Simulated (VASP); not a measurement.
# States at the surface and inside: Mo(100)

A slab of 7 layers with Mo(100) faces, not relaxed. Computed with LDA in VASP (a plane-wave cutoff of 300 eV and 13 × 13 × 1 k-points). The map gives each layer's density of states an atom. Energies come in steps of 0.2 eV.

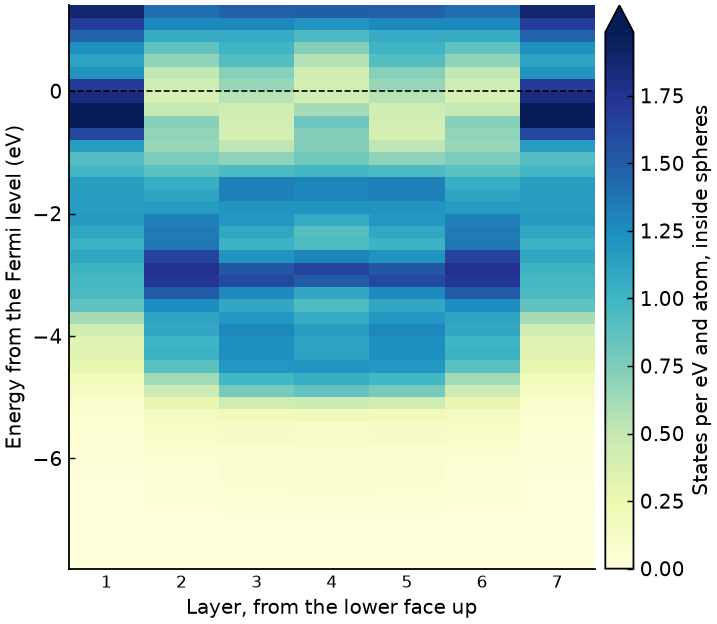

On average between −2 and 0 eV the outermost layers have 1.4 states per eV and atom, the middle layer 0.89. Between 0 and 1 eV the outermost layers have 1.3 states per eV and atom on average, the middle layer 0.62. The clean Mo(100) surface reconstructs in reality, which this small cell leaves out. The run leaves out spin–orbit coupling, which splits some of these bands by up to a few tenths of an eV.

Run time: 1.9 min on 2 MPI ranks of AMD EPYC 7R43 (Zen 3), shared host (VASP, SCF, bands and DOS, LDA, Mo, 7 atoms, k-mesh 13×13×1, cutoff 300 eV).
